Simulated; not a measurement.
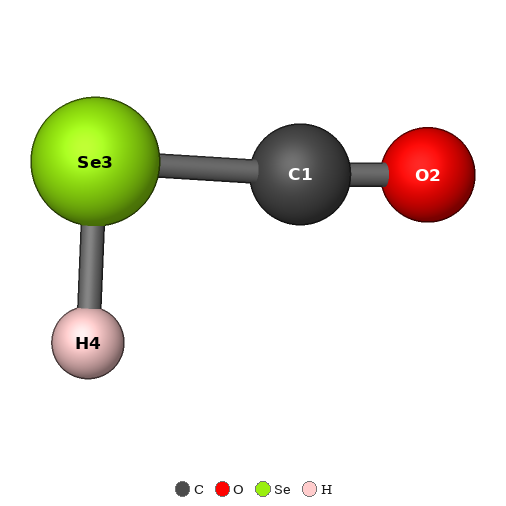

The atoms are numbered. State: charge +1, singlet. Computed geometry: PBE0-D4/def2-TZVP optimisation. No frequency run is at hand to confirm it as a minimum.

What are the angles O2–C1–Se3, C1–Se3–H4?

| angle | degrees |
| --- | --- |
| O2–C1–Se3 | 176.9 |
| C1–Se3–H4 | 87.7 |

Timing: the PBE0-D4/def2-TZVP run behind this (4 atoms in its input) took 8 s of wall time on 2 threads of Intel Xeon Platinum 8488C. The host was shared, so the time is rough. The program was a development build.
